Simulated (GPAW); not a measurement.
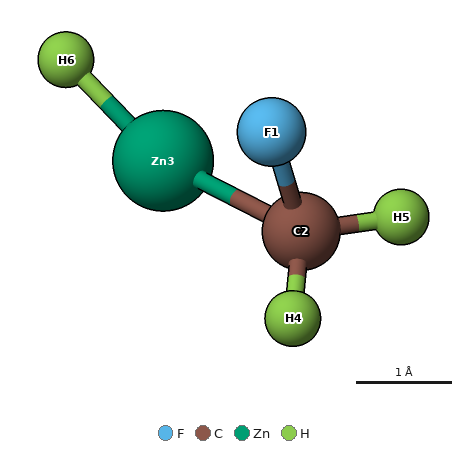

The input geometry (ball-and-stick view, seen at a tilt; atoms are numbered from 1 in the order of the input). Sticks mark near contacts. Bond lengths as drawn: C–F 1.43 Å, C–H 1.09 Å, C–Zn 2.00 Å and H–Zn 1.51 Å.

# Property calculation of CH$_{3}$FZn (part 1 of 2)

System: CH$_{3}$FZn, SMILES F[CH2][ZnH].
Method: PBEsol/dzp, RKS, dispersion D4, scalar-relativistic datasets (GPAW 26.7.0).

The geometry comes from this level: GFN2-xTB.

## What the program printed
```
__  _  _
 | _ |_)|_||  |
 |__||  | ||/\| - 26.7.0

units:  Angstrom and eV
cores:  1
OpenMP: False

Versions:
  Python: 3.12.14
  ASE:    3.29.0
  Numpy:  2.5.5
  Scipy:  1.18.1
  Libxc:  7.0.0

        _gpaw.cpython-312-aarch64-linux-gnu.so

Input parameters:
  mode=LCAO(),
  basis={'default': 'dzp'},
  h=0.16,
  maxiter=120,
  occupations=Occupations(name='fermi-dirac', width=0.01),
  poissonsolver=PoissonSolver(name='fast'),
  xc=XC(name='PBEsol')
         .--------------------------.
        /|                          |
       / |                          |
      /  |                          |
     /   |                          |
    /    |                          |
   /     |                          |
  /      |                          |
 *       |         H                |
 |       |                          |
 |       |         Zn               |
 |       |                          |
 |       |     H  C                 |
 |       |       F  H               |
 |       .--------------------------.
 |      /                          /
 |     /                          /
 |    /                          /
 |   /                          /
 |  /                          /
 | /                          /
 |/                          /
 *--------------------------*

Atoms  # Å, Bohr magnetons
|   | symbol |        x |        y |        z |    initial magnetic moments |
|---|--------|----------|----------|----------|-----------------------------|
| 0 |      F | 4.987580 | 6.434230 | 4.524340 | ( 0.0000,  0.0000,  0.0000) |
| 1 |      C | 5.395030 | 5.551710 | 5.569890 | ( 0.0000,  0.0000,  0.0000) |
| 2 |     Zn | 5.430770 | 7.162670 | 6.747910 | ( 0.0000,  0.0000,  0.0000) |
| 3 |      H | 6.285310 | 5.056110 | 5.184720 | ( 0.0000,  0.0000,  0.0000) |
| 4 |      H | 4.594690 | 4.814750 | 5.636130 | ( 0.0000,  0.0000,  0.0000) |
| 5 |      H | 5.153660 | 8.625250 | 6.995660 | ( 0.0000,  0.0000,  0.0000) |

Unit cell  # Å
| periodic |         x |         y |         z |   lengths |    angles |
|----------|-----------|-----------|-----------|-----------|-----------|
|       no | 10.880000 |  0.000000 |  0.000000 | 10.880000 | 90.000000 |
|       no |  0.000000 | 13.440000 |  0.000000 | 13.440000 | 90.000000 |
|       no |  0.000000 |  0.000000 | 11.520000 | 11.520000 | 90.000000 |

Number of symmetries: 1
Symmetry operations  # r_c * U_cc + t_c -> r_c
|   | kind |            matrix            |
|---|------|------------------------------|
| 0 |  E   |  1, 0, 0,  0, 1, 0,  0, 0, 1 |

BZ-sampling:
  Number of BZ points: 1
  Number of IBZ points: 1

  Monkhorst-Pack size: [1, 1, 1]
  Monkhorst-Pack shift: [0, 0, 0]

K-points  # in reciprocal-cell coordinates
|   |                                coordinates |     weight |
|---|--------------------------------------------|------------|
| 0 | (  0.00000000,   0.00000000,   0.00000000) | 1.00000000 |

basis functions: 62
Spin-components: 1 (collinear spins)
Bands:           20
Projectors:      25
Spin-degeneracy: 2
Datatype:        <class 'float'>

  Storage: CPU
  Wave functions: 9_920 bytes (9_920 per core)

Parallelization:
  kpt:    1
  domain: 1
  band:   1

Density:
  Valence electrons: 26.0
  Components: 1
  Grid points: [68 84 72]
  Charge: 0.0  # |e|

Potential:
  Grid points: [68 84 72]

species:
  F:
    name:    Fluorine
    Z:       9.0
    valence: 7
    core:    2
    charge:  0.0  # [|e|]
    file:    F.PBEsol
    compensation charges:
      type: gauss
      rc: 0.20  # [Å]
      lmax: 2
    cutoffs:
      filter: 1.14  # [Å]
      core: 0.74  # [Å]
    projectors
    | kind |    occ | energy [eV] | rcut [Å] |
    |------|--------|-------------|----------|
    |   2s |  2.000 |     -29.719 |    0.635 |
    |   2p |  5.000 |     -11.050 |    0.635 |
    |    s |        |      -2.507 |    0.635 |
    |    p |        |      16.162 |    0.635 |
    |    d |        |       0.000 |    0.635 |

    LCAO basis set for F:
      Name: dzp
      File: F.dzp.basis.gz
      Number of radial functions: 5
      Number of spherical harmonics: 13
        l=0, rc=3.8594 Bohr: 2s-sz confined orbital
        l=1, rc=4.8750 Bohr: 2p-sz confined orbital
        l=0, rc=2.0156 Bohr: 2s-dz split-valence wave
        l=1, rc=2.6094 Bohr: 2p-dz split-valence wave
        l=2, rc=4.8750 Bohr: d-type Gaussian polarization
      Number of RI-basis functions 0

  C:
    name:    Carbon
    Z:       6.0
    valence: 4
    core:    2
    charge:  0.0  # [|e|]
    file:    C.PBEsol
    compensation charges:
      type: gauss
      rc: 0.20  # [Å]
      lmax: 2
    cutoffs:
      filter: 1.14  # [Å]
      core: 1.14  # [Å]
    projectors
    | kind |    occ | energy [eV] | rcut [Å] |
    |------|--------|-------------|----------|
    |   2s |  2.000 |     -13.648 |    0.635 |
    |   2p |  2.000 |      -5.232 |    0.635 |
    |    s |        |      13.563 |    0.635 |
    |    p |        |      21.979 |    0.635 |
    |    d |        |       0.000 |    0.635 |

    LCAO basis set for C:
      Name: dzp
      File: C.dzp.basis.gz
      Number of radial functions: 5
      Number of spherical harmonics: 13
        l=0, rc=5.5469 Bohr: 2s-sz confined orbital
        l=1, rc=6.6719 Bohr: 2p-sz confined orbital
        l=0, rc=3.0312 Bohr: 2s-dz split-valence wave
        l=1, rc=3.7500 Bohr: 2p-dz split-valence wave
        l=2, rc=6.6719 Bohr: d-type Gaussian polarization
      Number of RI-basis functions 0

  Zn:
    name:    Zinc
    Z:       30.0
    valence: 12
    core:    18
    charge:  0.0  # [|e|]
    file:    Zn.PBEsol
    compensation charges:
      type: gauss
      rc: 0.37  # [Å]
      lmax: 2
    cutoffs:
      filter: 2.14  # [Å]
      core: 2.28  # [Å]
    projectors
    | kind |    occ | energy [eV] | rcut [Å] |
    |------|--------|-------------|----------|
    |   4s |  2.000 |      -5.996 |    1.286 |
    |   4p |  0.000 |      -1.076 |    1.270 |
    |   3d | 10.000 |     -10.170 |    1.180 |
    |    s |        |      21.215 |    1.286 |
    |    p |        |      26.135 |    1.270 |
    |    d |        |      17.041 |    1.180 |

    LCAO basis set for Zn:
      Name: dzp
      File: Zn.dzp.basis.gz
      Number of radial functions: 7
      Number of spherical harmonics: 21
        l=0, rc=8.1562 Bohr: 4s-sz confined orbital
        l=1, rc=12.4062 Bohr: 4p-sz confined orbital
        l=2, rc=4.3594 Bohr: 3d-sz confined orbital
        l=0, rc=4.7188 Bohr: 4s-dz split-valence wave
        l=1, rc=7.4844 Bohr: 4p-dz split-valence wave
        l=2, rc=2.8125 Bohr: 3d-dz split-valence wave
        l=1, rc=8.1562 Bohr: p-type Gaussian polarization
      Number of RI-basis functions 0

  H:
    name:    Hydrogen
    Z:       1.0
    valence: 1
    core:    0
    charge:  0.0  # [|e|]
    file:    H.PBEsol
    compensation charges:
      type: gauss
      rc: 0.15  # [Å]
      lmax: 2
    cutoffs:
      filter: 0.85  # [Å]
      core: 0.53  # [Å]
    projectors
    | kind |    occ | energy [eV] | rcut [Å] |
    |------|--------|-------------|----------|
    |   1s |  1.000 |      -6.334 |    0.476 |
    |    s |        |      20.878 |    0.476 |
    |    p |        |       0.000 |    0.476 |

    LCAO basis set for H:
      Name: dzp
      File: H.dzp.basis.gz
      Number of radial functions: 3
      Number of spherical harmonics: 5
        l=0, rc=6.4219 Bohr: 1s-sz confined orbital
        l=0, rc=3.6094 Bohr: 1s-dz split-valence wave
        l=1, rc=6.4219 Bohr: p-type Gaussian polarization
      Number of RI-basis functions 0

Reference energy: -52588.453959  # eV

eigensolver:
  <gpaw.new.lcao.eigensolver.LCAOEigensolver object at 0xf71e281f28a0>
density mixing:
  MSR1-Mixer
  Pratt-step length: 0.05
  Maximum mixing coefficient: 0.75
  Old densities: 10
  SVD Regularization: 0.005
  Good broyden scale: 1.0
  Trust region scale: 1.0
  Backstep threshold: 4.0
  History deletion threshold: 6.0
  Fourier metric: weight=20.0, sigma=0.015

occupation numbers:
  Fermi-Dirac:
    width: 0.0100  # eV

FastPoissonSolver using
    Stencil: 6*3+1=19 point O(h^6) finite-difference Laplacian
    FFT axes: []
    FST axes: [np.int64(0), np.int64(2), np.int64(1)]

xc functional:
  name: PBEsol with 2 nearest neighbor stencil
interpolation: tri-quintic # 5. degree polynomial

         .--------------------------.
        /|                          |
       / |                          |
      /  |                          |
     /   |                          |
    /    |                          |
   /     |                          |
  /      |                          |
 *       |         H                |
 |       |                          |
 |       |         Zn               |
 |       |                          |
 |       |     H  C                 |
 |       |       F  H               |
 |       .--------------------------.
 |      /                          /
 |     /                          /
 |    /                          /
 |   /                          /
 |  /                          /
 | /                          /
 |/                          /
 *--------------------------*

Atoms  # Å, Bohr magnetons
|   | symbol |        x |        y |        z |    initial magnetic moments |
|---|--------|----------|----------|----------|-----------------------------|
| 0 |      F | 4.987580 | 6.434230 | 4.524340 | ( 0.0000,  0.0000,  0.0000) |
| 1 |      C | 5.395030 | 5.551710 | 5.569890 | ( 0.0000,  0.0000,  0.0000) |
| 2 |     Zn | 5.430770 | 7.162670 | 6.747910 | ( 0.0000,  0.0000,  0.0000) |
| 3 |      H | 6.285310 | 5.056110 | 5.184720 | ( 0.0000,  0.0000,  0.0000) |
| 4 |      H | 4.594690 | 4.814750 | 5.636130 | ( 0.0000,  0.0000,  0.0000) |
| 5 |      H | 5.153660 | 8.625250 | 6.995660 | ( 0.0000,  0.0000,  0.0000) |

Unit cell  # Å
| periodic |         x |         y |         z |   lengths |    angles |
|----------|-----------|-----------|-----------|-----------|-----------|
|       no | 10.880000 |  0.000000 |  0.000000 | 10.880000 | 90.000000 |
|       no |  0.000000 | 13.440000 |  0.000000 | 13.440000 | 90.000000 |
|       no |  0.000000 |  0.000000 | 11.520000 | 11.520000 | 90.000000 |

Number of symmetries: 1
Symmetry operations  # r_c * U_cc + t_c -> r_c
|   | kind |            matrix            |
|---|------|------------------------------|
| 0 |  E   |  1, 0, 0,  0, 1, 0,  0, 0, 1 |

BZ-sampling:
  Number of BZ points: 1
  Number of IBZ points: 1

  Monkhorst-Pack size: [1, 1, 1]
  Monkhorst-Pack shift: [0, 0, 0]

K-points  # in reciprocal-cell coordinates
|   |                                coordinates |     weight |
|---|--------------------------------------------|------------|
| 0 | (  0.00000000,   0.00000000,   0.00000000) | 1.00000000 |

basis functions: 62
Spin-components: 1 (collinear spins)
Bands:           20
Projectors:      25
Spin-degeneracy: 2
Datatype:        <class 'float'>

  Storage: CPU
  Wave functions: 9_920 bytes (9_920 per core)
```

The GPAW run behind this (6 atoms in its input) took 21 s (wall time) on one thread of Arm Neoverse V1. The host was shared, so the time is rough.
